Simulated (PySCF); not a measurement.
# CH$_{3}$BCl$_{2}$O (SMILES COB(Cl)Cl): what the fields show

```tsv
atom	x (Å)	y (Å)	z (Å)
B	0.3208	1.0422	0.6900
Cl	2.0396	0.6321	0.6632
Cl	-0.1976	2.4895	1.5374
O	-0.6032	0.2964	0.0892
C	-0.3863	-0.8983	-0.6239
H	-0.9184	-0.8316	-1.5831
H	-0.8004	-1.7404	-0.0496
H	0.6837	-1.0757	-0.8069
```

Geometry: PBE0-D3(BJ)/def2-SVP.

Computed with PBE0/pcSseg-1, SCF density, gas phase, non-relativistic in PySCF.

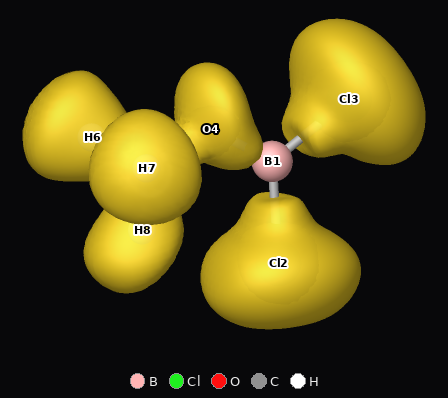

Figure 1. Isosurface of the electron localisation function at 0.75 (yellow), seen at a tilt. Core shells and regions of very low density are left out.

### What do the ELF domains correspond to?

At this value the surface marks out three regions around hydrogen nuclei, two regions on Cl in which the atom's valence shell and bonds are merged and one region on O in which the atom's valence shell and bonds are merged. Along the contacts the grid gives the following. B–O (1.33 Å): the ELF peaks at about 0.90 between the atoms; a polar covalent bond. C–O (1.41 Å): the ELF peaks at about 0.90 between the atoms: a polar covalent bond.

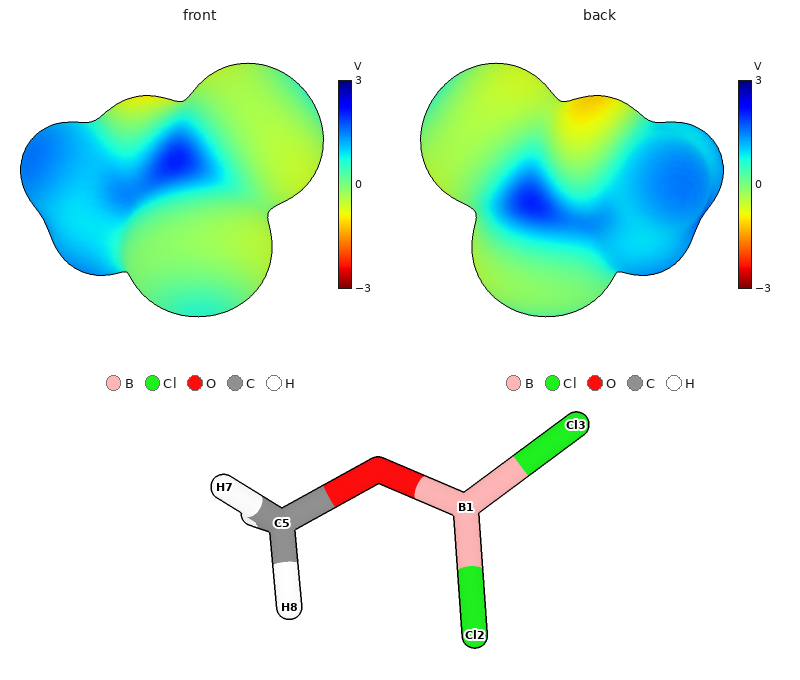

Figure 2. The electrostatic potential painted on the density surface at 0.004 e/bohr³, seen from the front and from behind; red is negative and blue positive. The bare structure is drawn below in the same view.

### Where is the surface potential most negative and most positive?

The most negative region (about −1.1 V) lies over O4, the most positive (about +2.0 V) over B1. Cl2 shows a σ-hole: about +0.6 V at the tip opposite its bond, against about 0.0 V on its flanks. Cl3 shows a σ-hole: about +0.4 V at the tip opposite its bond, against about −0.4 V on its flanks. O4 is a likely acceptor of a hydrogen bond.

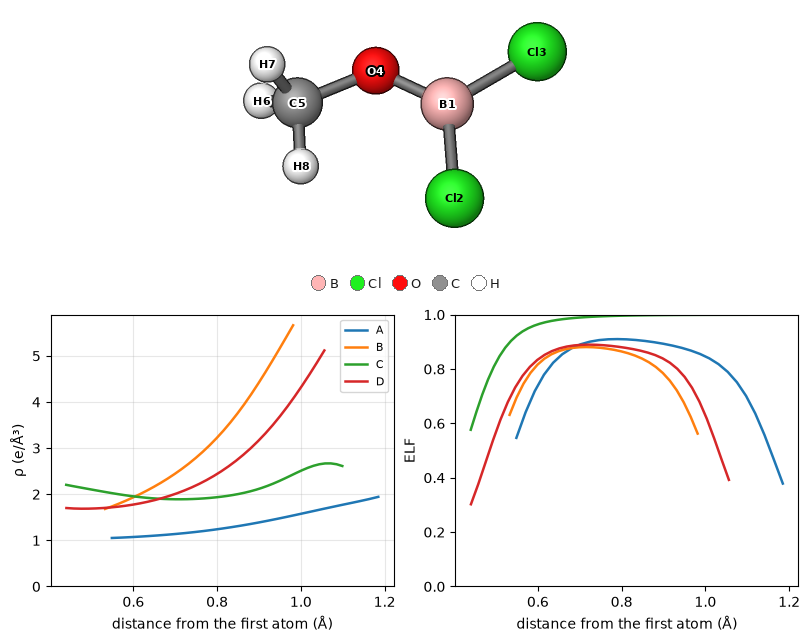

Figure 3. Electron density and electron localisation function along straight lines between neighbouring atoms. The curves leave out the atomic cores. The structure is drawn too.

### Which curve belongs to which contact (B–Cl, B–O, C–H and C–O)? The first atom named is at distance zero.

Curve A: B–Cl (1.76 Å): ρ at the midpoint is about 1.4 e/Å³; the ELF peaks at about 0.90 between the atoms: a shared but strongly polarised pair. Curve B: B–O (1.33 Å): ρ at the midpoint is about 2.2 e/Å³; the ELF peaks at about 0.90 between the atoms (a polar covalent bond). Curve C: C–H (1.10 Å): ρ at the midpoint is about 2 e/Å³; the ELF climbs to about 1 towards the hydrogen, as it does in any bond to H: an ordinary covalent bond to hydrogen. Curve D: C–O (1.41 Å): ρ at the midpoint is about 2 e/Å³, with its minimum of 1.7 e/Å³ about 0.5 Å from C; the ELF peaks at about 0.90 between the atoms, as expected for a shared but strongly polarised pair.

The PBE0/pcSseg-1 NMR shielding run behind this (8 atoms in its input) needed 11 s of wall time on one thread of Intel Xeon at 2.8 GHz, with a peak memory of 0.68 GiB. The host was shared with other jobs.
